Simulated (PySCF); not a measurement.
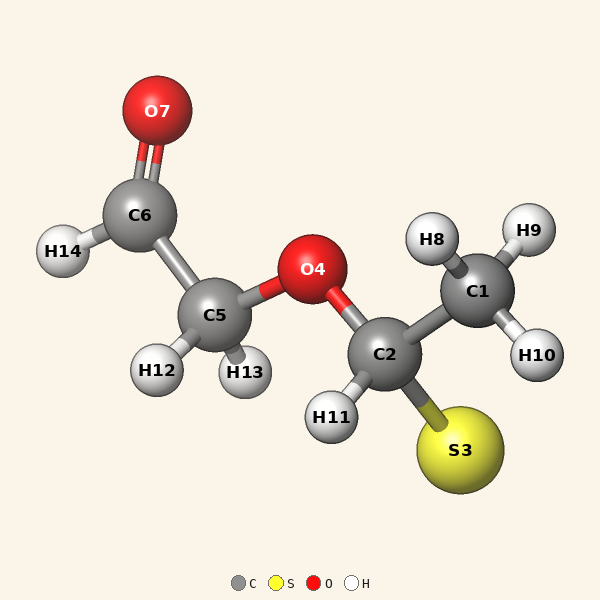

State: neutral, doublet. The computed structure is the end point of a GFN2-xTB optimisation. No frequency run is at hand to confirm it as a minimum. Properties computed with UKS B3LYP, pcH-1 on C H O S, non-relativistic (PySCF 2.14.0).

Give the isotropic hyperfine couplings (Fermi-contact term alone) of C1, C2, S3, O4, C5, C6, O7, H8, H9, H10, H11, H12, H13, H14.

```tsv
atom	isotope	a_iso (MHz)
C1	13C	31.2
C2	13C	−15.3
S3	33S	14.5
O4	17O	2.2
C5	13C	−0.8
C6	13C	0.6
O7	17O	0.0
H8	1H	9.8
H9	1H	−2.0
H10	1H	−1.1
H11	1H	67.4
H12	1H	−0.1
H13	1H	2.6
H14	1H	0.1
```

The run warned: orbitally degenerate or nearly so: second-order g, spin-orbit hyperfine and D do not apply.

Run time: the PySCF run behind this (14 atoms in its input) took 1.7 min on one thread of Arm Neoverse N1, with a peak memory of 0.91 GiB. The host was shared with other jobs, which can slow a run.
